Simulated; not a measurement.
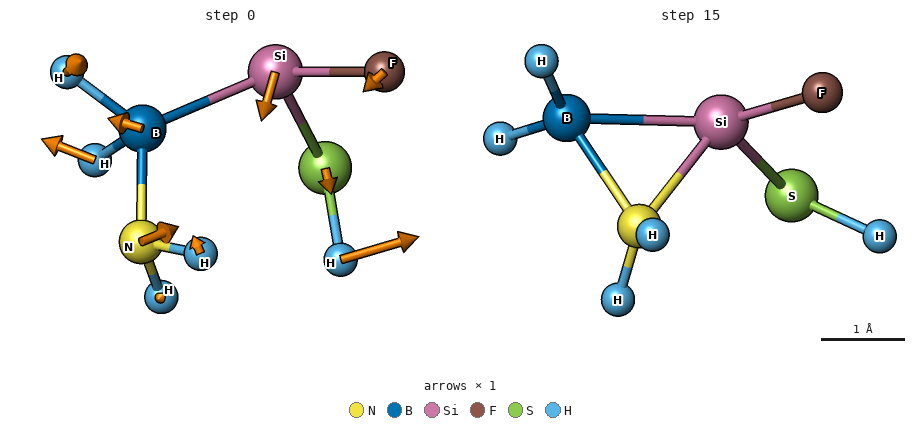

The structure of BSiNH$_{5}$SF before (left) and after (right) a relaxation, at one scale. The orange arrows give the displacements, at their true length.

Style: ball-and-stick. Shown from a free direction.

The run was meant to prepare an end point of a later path (hydrogen shift) calculation, from a guessed geometry; whether the relaxed structure still is that end point isn't judged here.

Level of theory: RKS CAM-B3LYP-D4/def2-SVP.

Input file:
```yaml
crystal:
  periodic: [false, false, false]
  atoms:
    - { symbol: "N", position_ang: [-1.359, -0.59, -1.049] }
    - { symbol: B, position_ang: [-0.8462, -0.7354, 0.3383] }
    - { symbol: Si, position_ang: [0.8752, -0.0243, 0.7881] }
    - { symbol: F, position_ang: [2.1496, -0.7069, -0.2024] }
    - { symbol: S, position_ang: [0.9181, 2.098, 0.5271] }
    - { symbol: H, position_ang: [-0.7166, -0.9353, -1.732] }
    - { symbol: H, position_ang: [-1.4228, 0.4846, -1.2398] }
    - { symbol: H, position_ang: [-1.4292, -1.3026, 1.1441] }
    - { symbol: H, position_ang: [-1.56639, 0.11776, 0.68808] }
    - { symbol: H, position_ang: [0.7014, 1.9945, -0.8177] }
basis:
  gaussian: { orbitals: def2-SVP }
hamiltonian:
  xc: cam_b3lyp
  dispersion: d4
relax:
  f_tol: 0.02
  max_steps: 50
```

Launched with:
```bash
dft run input.yaml --threads 2 --pin off --max-ram 3072MiB --backend cpu --events-out ev --progress --plain --runs-dir out
```

Question: Describe what moved and what it gained.

Answer: Over 13 accepted moves (15 points after the start) the energy falls by 91.0 kcal/mol. Largest force component: 3.6 eV/Å at the start, 0.018 eV/Å at the end. The line search rejected the trial steps at points 8, 14 of the run, counted from 0. The largest move after the best rigid fit is that of H10, 1.01 Å. By element the largest moves are H 1.01 Å, Si 0.64 Å, N 0.59 Å, B 0.49 Å, F 0.38 Å, S 0.34 Å. Some distances before and after: N1–Si3 2.947 → 1.874 Å, N1–B2 1.486 → 1.645 Å, Si3–F4 1.752 → 1.626 Å, N1–H7 1.093 → 1.018 Å. Bond angles that change, for instance: N1–B2–Si3 119.5° → 62.3°, H8–B2–H9 80.6° → 120.2°, N1–B2–H9 89.7° → 112.7°.

Time and hardware: the CAM-B3LYP-D4/def2-SVP relaxation behind this (10 atoms in its input) took 33 s of wall time on 2 threads of Intel Xeon 6975P-C (Granite Rapids), with a peak memory of 0.28 GiB. The host was shared, so the time is rough. The program was a development build.
